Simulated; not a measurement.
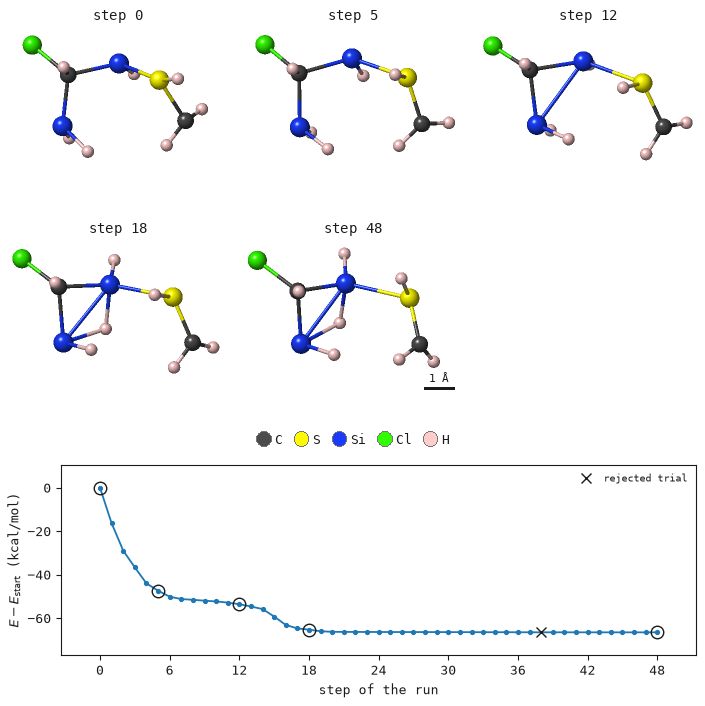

Frames of a relaxation of C2H7ClSSi2, marked on the history of the run. Style: ball-and-stick. Shown at a tilt.

The run was meant to prepare an end point of a later path (hydrogen shift) calculation, from a guessed geometry; whether the relaxed structure still is that end point isn't judged here.

All numbers below come from RKS PBE0/6-31G* in the program. (no spin polarisation; force threshold 0.02 eV/Å; at most 50 steps)

Q: What happens along the run?

A: The relaxation stopped without meeting its thresholds, so the last structure isn't shown to be converged. The energy falls by 66.5 kcal/mol in 47 accepted moves (48 points after the start). The largest force component goes from 2.9 to 0.025 eV/Å. The line search rejected the trial step at point 38 of the run, counted from 0. An H atom moves most after the best rigid fit: 1.54 Å. By element the largest moves are H 1.54 Å, S 1.07 Å, Cl 0.59 Å, C 0.51 Å, Si 0.48 Å. Some distances before and after: H–Si 3.298 → 1.621 Å, Si–Si 2.844 → 2.532 Å, S–Si 2.139 → 2.399 Å, H–Si 1.509 → 1.764 Å. New bonds form: H–Si (3.30 → 1.62 Å). Among the angles between lasting bonds that change: Si–S–H 158.0° → 92.8°, C–Si–H 114.0° → 84.9°, C–Si–H 113.7° → 89.0°. From step 0 to 5: H atoms move most (0.67 Å), energy −47.3 kcal/mol. From step 5 to 12: H atoms move most (0.59 Å), energy −6.22 kcal/mol. From step 12 to 18: an H atom moves most (1.03 Å), energy −11.7 kcal/mol. From step 18 to 48: H atoms move most (0.71 Å), energy −1.22 kcal/mol.

```csv
step,"E − E(0), kcal/mol","largest force component, eV/Å",note
0,0.00,2.8634,
1,-16.30,1.5572,
2,-28.89,1.6643,
3,-36.61,1.5960,
4,-43.94,1.1583,
5,-47.30,1.0089,
6,-50.08,0.6544,
7,-51.15,0.3323,
8,-51.49,0.2803,
9,-51.90,0.2566,
10,-52.25,0.5577,
12,-53.52,0.4008,
14,-55.75,0.9746,
16,-63.08,0.3681,
18,-65.25,0.4936,
20,-66.23,0.1360,
22,-66.28,0.0498,
24,-66.31,0.0274,
26,-66.33,0.0203,
28,-66.34,0.0397,
30,-66.36,0.0921,
32,-66.38,0.0692,
34,-66.40,0.0875,
36,-66.43,0.0374,
38,-66.42,0.1348,rejected
40,-66.45,0.0471,
42,-66.46,0.0233,
44,-66.46,0.0187,
46,-66.47,0.0266,
48,-66.47,0.0246,
```

Run time: the PBE0/6-31G* relaxation behind this (13 atoms in its input) lasted 4.4 min of wall time on 2 threads of Arm Neoverse V1, with a peak memory of 0.33 GiB. Launch command: `dft run input.yaml --threads 2 --pin off --max-ram 3072MiB --backend cpu --events-out ev --progress --plain --runs-dir out`. The host was shared, and the program was a development build.
